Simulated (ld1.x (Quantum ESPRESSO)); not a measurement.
# A PAW potential for Dy, from input to tests, part 2 of 2

Aim: build the potential from the settings below, then test how well it stands in for the atom: other configurations, scattering, ghost states and the plane-wave cutoff that it needs.

ld1.x (Quantum ESPRESSO) 7.5; PW91, scalar-relativistic. Step numbers count through all parts.

## (3) Configuration tests

Input file Dy.test.in:

```
 &input
   title='Dy', zed=66., rel=1, dft='PW91', iswitch=2,
   config='[Xe] 4f10 5d0 6s2 6p0'
 /
 &test
   file_pseudo='Dy.UPF', nconf=8,
   configts(1)='4d10 4f10 5s2 5p6 5d0 6s2 6p0',
   configts(2)='4d10 4f10 5s2 5p6 5d0 6s1 6p0',
   configts(3)='4d10 4f10 5s2 5p6 5d0 6s0 6p0',
   configts(4)='4d10 4f9 5s2 5p6 5d0 6s0 6p0',
   configts(5)='4d10 4f10 5s2 5p6 5d0 6s1 6p1',
   configts(6)='4d10 4f10 5s2 5p6 5d0.5 6s1.5 6p0',
   configts(7)='4d10 4f9 5s2 5p6 5d0 6s2 6p0',
   configts(8)='4d10 4f10 5s2 5p6 5d1 6s1 6p0'
 /
```

On the command line:

```sh
$ ld1.x < Dy.test.in > Dy.test.out
```

Dy.test.out, the pseudopotential blocks, each with the warnings that came before it:

```text
     ---------------------- Testing the pseudopotential ----------------------

     Dy
     scalar relativistic calculation

     atomic number is 66.00   valence charge is 30.00
     dft =SLA  PW   GGX  GGC   lsd =0 sic =0 latt =0  beta=0.20 tr2=1.0E-14
     mesh =1265 r(mesh) = 100.51885 xmin = -7.00 dx = 0.01250

     n l     nl             e AE (Ry)        e PS (Ry)    De AE-PS (Ry)
     3 2     4D   1(10.00)      -11.24920      -11.24892       -0.00029
     4 3     4F   1(10.00)       -0.23272       -0.23242       -0.00030
     1 0     5S   1( 2.00)       -3.59956       -3.59961        0.00004
     2 1     5P   1( 6.00)       -1.86661       -1.86650       -0.00012
     4 2     5D   1( 0.00)       -0.08929       -0.08931        0.00001
     2 0     6S   1( 2.00)       -0.27810       -0.27815        0.00006
     3 1     6P   1( 0.00)       -0.08760       -0.08767        0.00007

     eps = 5.4E-15  iter = 20

     Etot =  -24317.261808 Ry,  -12158.630904 Ha, -330853.201751 eV
     Etotps = -1371.796615 Ry,    -685.898307 Ha,  -18664.243767 eV

     Ekin =    1319.579919 Ry,     659.789959 Ha,   17953.799423 eV
     Encl =   -2977.569734 Ry,   -1488.784867 Ha,  -40511.900050 eV
     Ehrt =     814.951797 Ry,     407.475899 Ha,   11087.984066 eV
     Ecxc =    -528.758597 Ry,    -264.379298 Ha,   -7194.127206 eV
     (Ecc =     -44.079499 Ry,     -22.039749 Ha,    -599.732132 eV)

     ---------------------- End of pseudopotential test ----------------------

     Warning: n=3, l=2 expected 0 nodes, found 1
     ---------------------- Testing the pseudopotential ----------------------

     Dy
     scalar relativistic calculation

     atomic number is 66.00   valence charge is 30.00
     dft =SLA  PW   GGX  GGC   lsd =0 sic =0 latt =0  beta=0.20 tr2=1.0E-14
     mesh =1265 r(mesh) = 100.51885 xmin = -7.00 dx = 0.01250

     n l     nl             e AE (Ry)        e PS (Ry)    De AE-PS (Ry)
     3 2     4D   1(10.00)      -11.72193      -11.73303        0.01110  !
     4 3     4F   1(10.00)       -0.70639       -0.71761        0.01121  !
     1 0     5S   1( 2.00)       -4.07834       -4.08008        0.00174
     2 1     5P   1( 6.00)       -2.34422       -2.34963        0.00541  !
     4 2     5D   1( 0.00)       -0.50786       -0.50892        0.00106
     2 0     6S   1( 1.00)       -0.65167       -0.65098       -0.00068
     3 1     6P   1( 0.00)       -0.40045       -0.39868       -0.00177

     eps = 2.9E-16  iter = 21

     Etot =  -24316.800852 Ry,  -12158.400426 Ha, -330846.930129 eV
     Etotps = -1371.335777 Ry,    -685.667889 Ha,  -18657.973754 eV
     dEtot_ae =       0.460956 Ry
     dEtot_ps =       0.460837 Ry,   Delta E=       0.000118 Ry

     Ekin =    1318.832970 Ry,     659.416485 Ha,   17943.636670 eV
     Encl =   -2962.474113 Ry,   -1481.237056 Ha,  -40306.513665 eV
     Ehrt =     800.747128 Ry,     400.373564 Ha,   10894.719687 eV
     Ecxc =    -528.441762 Ry,    -264.220881 Ha,   -7189.816446 eV
     (Ecc =     -44.079499 Ry,     -22.039749 Ha,    -599.732132 eV)

     ---------------------- End of pseudopotential test ----------------------

     ---------------------- Testing the pseudopotential ----------------------

     Dy
     scalar relativistic calculation

     atomic number is 66.00   valence charge is 30.00
     dft =SLA  PW   GGX  GGC   lsd =0 sic =0 latt =0  beta=0.20 tr2=1.0E-14
     mesh =1265 r(mesh) = 100.51885 xmin = -7.00 dx = 0.01250

     n l     nl             e AE (Ry)        e PS (Ry)    De AE-PS (Ry)
     3 2     4D   1(10.00)      -12.27721      -12.29180        0.01459  !
     4 3     4F   1(10.00)       -1.26206       -1.27695        0.01489  !
     1 0     5S   1( 2.00)       -4.63975       -4.64224        0.00249
     2 1     5P   1( 6.00)       -2.90094       -2.90789        0.00695  !
     4 2     5D   1( 0.00)       -1.00528       -1.00680        0.00152
     2 0     6S   1( 0.00)       -1.08285       -1.08153       -0.00132
     3 1     6P   1( 0.00)       -0.75955       -0.75450       -0.00505  !

     eps = 9.8E-15  iter = 26

     Etot =  -24315.940587 Ry,  -12157.970293 Ha, -330835.225619 eV
     Etotps = -1370.476039 Ry,    -685.238020 Ha,  -18646.276425 eV
     dEtot_ae =       1.321221 Ry
     dEtot_ps =       1.320575 Ry,   Delta E=       0.000646 Ry

     Ekin =    1317.899695 Ry,     658.949847 Ha,   17930.938817 eV
     Encl =   -2945.041771 Ry,   -1472.520885 Ha,  -40069.334569 eV
     Ehrt =     784.797923 Ry,     392.398962 Ha,   10677.719707 eV
     Ecxc =    -528.131887 Ry,    -264.065943 Ha,   -7185.600379 eV
     (Ecc =     -44.079499 Ry,     -22.039749 Ha,    -599.732132 eV)

     ---------------------- End of pseudopotential test ----------------------

     BEWARE! Errors in PS-KS equations
     Warning: n=1, l=0 expected 0 nodes, found 1
     Warning: n=2, l=0 expected 1 nodes, found 3
     Warning: n=2, l=1 expected 0 nodes, found 1
     ---------------------- Testing the pseudopotential ----------------------

     Dy
     scalar relativistic calculation

     atomic number is 66.00   valence charge is 30.00
     dft =SLA  PW   GGX  GGC   lsd =0 sic =0 latt =0  beta=0.20 tr2=1.0E-14
     mesh =1265 r(mesh) = 100.51885 xmin = -7.00 dx = 0.01250

     n l     nl             e AE (Ry)        e PS (Ry)    De AE-PS (Ry)
     3 2     4D   1(10.00)      -13.64945       -2.36541      -11.28404  !
     4 3     4F   1( 9.00)       -2.55660       -0.03429       -2.52231  !
     1 0     5S   1( 2.00)       -5.76215       -4.01830       -1.74385  !
     2 1     5P   1( 6.00)       -3.94764       -3.94764        0.00000
     4 2     5D   1( 0.00)       -1.83538       -1.83538        0.00000
     2 0     6S   1( 0.00)       -1.71424       -1.71424        0.00000
     3 1     6P   1( 0.00)       -1.29542       -1.29542        0.00000

     eps = 1.4E-17  iter = 25

     Etot =  -24314.047579 Ry,  -12157.023789 Ha, -330809.469931 eV
     Etotps =  -491.507345 Ry,    -245.753672 Ha,   -6687.298102 eV
     dEtot_ae =       3.214229 Ry
     dEtot_ps =     880.289270 Ry,   Delta E=    -877.075040 Ry

     Ekin =     -55.685125 Ry,     -27.842563 Ha,    -757.634726 eV
     Encl =       0.000000 Ry,       0.000000 Ha,       0.000000 eV
     Ehrt =       0.000000 Ry,       0.000000 Ha,       0.000000 eV
     Ecxc =    -435.822220 Ry,    -217.911110 Ha,   -5929.663377 eV
     (Ecc =     -44.079499 Ry,     -22.039749 Ha,    -599.732132 eV)

     ---------------------- End of pseudopotential test ----------------------

     BEWARE! Errors in PS-KS equations
     ---------------------- Testing the pseudopotential ----------------------

     Dy
     scalar relativistic calculation

     atomic number is 66.00   valence charge is 30.00
     dft =SLA  PW   GGX  GGC   lsd =0 sic =0 latt =0  beta=0.20 tr2=1.0E-14
     mesh =1265 r(mesh) = 100.51885 xmin = -7.00 dx = 0.01250

     n l     nl             e AE (Ry)        e PS (Ry)    De AE-PS (Ry)
     3 2     4D   1(10.00)      -11.35406       -8.07716       -3.27691  !
     4 3     4F   1(10.00)       -0.33828       -0.00034       -0.33794  !
     1 0     5S   1( 2.00)       -3.70900       -1.02124       -2.68776  !
     2 1     5P   1( 6.00)       -1.97493       -0.72417       -1.25075  !
     4 2     5D   1( 0.00)       -0.16515       -0.16515        0.00000
     2 0     6S   1( 1.00)       -0.33688       -0.00049       -0.33639  !
     3 1     6P   1( 1.00)       -0.13290       -0.00584       -0.12706  !

     eps = 4.4E-15  iter =130

     Etot =  -24317.064217 Ry,  -12158.532109 Ha, -330850.513392 eV
     Etotps =  -522.991027 Ry,    -261.495513 Ha,   -7115.655415 eV
     dEtot_ae =       0.197591 Ry
     dEtot_ps =     848.805588 Ry,   Delta E=    -848.607997 Ry

     Ekin =     -87.168807 Ry,     -43.584404 Ha,   -1185.992038 eV
     Encl =       0.000000 Ry,       0.000000 Ha,       0.000000 eV
     Ehrt =       0.000000 Ry,       0.000000 Ha,       0.000000 eV
     Ecxc =    -435.822220 Ry,    -217.911110 Ha,   -5929.663377 eV
     (Ecc =     -44.079499 Ry,     -22.039749 Ha,    -599.732132 eV)

     ---------------------- End of pseudopotential test ----------------------

     ---------------------- Testing the pseudopotential ----------------------

     Dy
     scalar relativistic calculation

     atomic number is 66.00   valence charge is 30.00
     dft =SLA  PW   GGX  GGC   lsd =0 sic =0 latt =0  beta=0.20 tr2=1.0E-14
     mesh =1265 r(mesh) = 100.51885 xmin = -7.00 dx = 0.01250

     n l     nl             e AE (Ry)        e PS (Ry)    De AE-PS (Ry)
     3 2     4D   1(10.00)      -11.21923      -11.23008        0.01085  !
     4 3     4F   1(10.00)       -0.20192       -0.21270        0.01078  !
     1 0     5S   1( 2.00)       -3.56557       -3.56628        0.00071
     2 1     5P   1( 6.00)       -1.83521       -1.83995        0.00474
     4 2     5D   1( 0.50)       -0.07529       -0.07573        0.00044
     2 0     6S   1( 1.50)       -0.26877       -0.26818       -0.00059
     3 1     6P   1( 0.00)       -0.08545       -0.08457       -0.00088

     eps = 5.5E-15  iter = 19

     Etot =  -24317.166193 Ry,  -12158.583097 Ha, -330851.900846 eV
     Etotps = -1371.701294 Ry,    -685.850647 Ha,  -18662.946865 eV
     dEtot_ae =       0.095615 Ry
     dEtot_ps =       0.095321 Ry,   Delta E=       0.000294 Ry

     Ekin =    1319.029492 Ry,     659.514746 Ha,   17946.310494 eV
     Encl =   -2977.565137 Ry,   -1488.782569 Ha,  -40511.837512 eV
     Ehrt =     815.593053 Ry,     407.796526 Ha,   11096.708787 eV
     Ecxc =    -528.758702 Ry,    -264.379351 Ha,   -7194.128634 eV
     (Ecc =     -44.079499 Ry,     -22.039749 Ha,    -599.732132 eV)

     ---------------------- End of pseudopotential test ----------------------
```

4 tests gave no usable energy difference (4d10 4f9 5s2 5p6 5d0 6s0 6p0; 4d10 4f10 5s2 5p6 5d0 6s1 6p1; 4d10 4f9 5s2 5p6 5d0 6s2 6p0; 4d10 4f10 5s2 5p6 5d1 6s1 6p0); the test run stopped with "negative rho".

Excitation and ionisation energies from 4d10 4f10 5s2 5p6 5d0 6s2 6p0, with the error of the potential. A star marks tests that logged a warning.

| valence configuration | charge | ΔE all-electron (eV) | error AE − PS (meV) |
| --- | --- | --- | --- |
| 4d10 4f10 5s2 5p6 5d0 6s1 6p0 * | +1 | 6.272 | +1.6 |
| 4d10 4f10 5s2 5p6 5d0 6s0 6p0 | +2 | 17.976 | +8.8 |
| 4d10 4f10 5s2 5p6 5d0.5 6s1.5 6p0 | 0 | 1.301 | +4.0 |

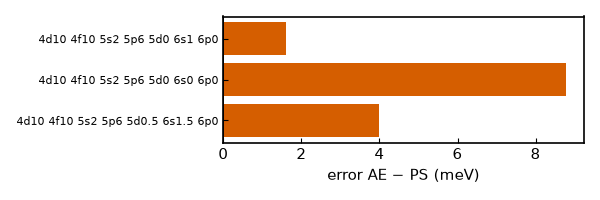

Error of the potential in each test configuration.

## (4) Scattering by logarithmic derivatives

Taken from the files of the generation run. The phase is arctan(r·u′/u) with u = r·R, unwrapped, with energies in Ry. A pole is an energy at which the radial function vanishes at the test radius. The pseudo phase is shifted by a multiple of π to meet the all-electron one at the reference energy. Levels narrower than the energy grid can be missing from the poles. Left out: p, where the overlap operator is not positive , so their phases aren't trusted. The last column is the largest difference on the grid between −1 and +1 Ry.

| channel | radius (bohr) | reference (Ry) | poles AE | poles PS | window around the reference with phases within 0.05 rad (Ry) | largest difference near zero (rad) |
| --- | --- | --- | --- | --- | --- | --- |
| s | 2.76 | -0.28 | -3.53, 3.10 | -3.53, 2.96 | below 4.2 | 0.003 |
| d | 2.76 | -0.09 | 0.93 | 0.94 | below 3.1 | 0.001 |
| f | 2.76 | -0.23 | -0.19, 4.02 | -0.19, 3.99 | the whole range | 0.002 |

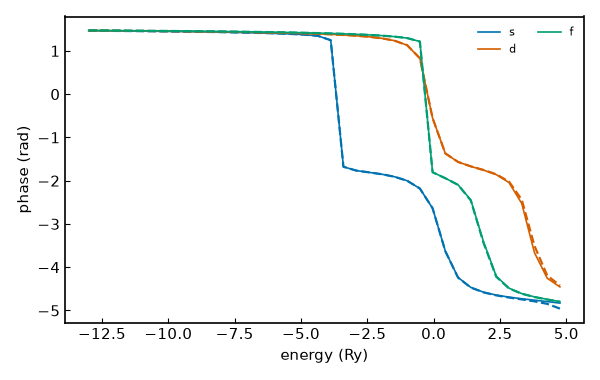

Phases by channel: all-electron solid, pseudo dashed.

## (5) Cutoff and ghost test in a Bessel basis

A separate test, outside the generator: the pseudo-atom's Hamiltonian at the reference potential is diagonalised in spherical Bessel functions j_l(qr) that vanish at 20 bohr, with q² up to the cutoff.

No cutoffs are read. The overlap operator is not positive in p (lowest eigenvalue -0.089), so the test is not defined there. The ghost test is not conclusive.

## (6) Summary of results

This closing draws on all 2 parts.

| quantity | value |
| --- | --- |
| cutoffs | not determined |
| bound ghosts | not determined |
| largest test error (AE − PS) | +8.8 meV, for 4d10 4f10 5s2 5p6 5d0 6s0 6p0 (4 tests unsolved) |
| largest phase difference near zero energy, channels read | 0.003 rad |
| lowest eigenvalue of the overlap (Bessel basis) | -0.089 (p) |

In words: The overlap operator is not positive definite in p, so a plane-wave run would break down once the basis is large enough. The worst unpolarised test, 4d10 4f10 5s2 5p6 5d0 6s0 6p0, is off by 8.8 meV on 18.0 eV; by total energies transferability rates as good where solved. The test run broke off, so later configurations gave nothing; the verdict rests on few tests. No cutoffs are read. Ghosts could not be judged. Near zero energy the phases of the channels with partial waves that could be evaluated agree within 0.003 rad. All of this concerns the isolated atom, not yet a solid.

The calculation behind this needed 7.8 s of wall time on one thread (processor not recorded).
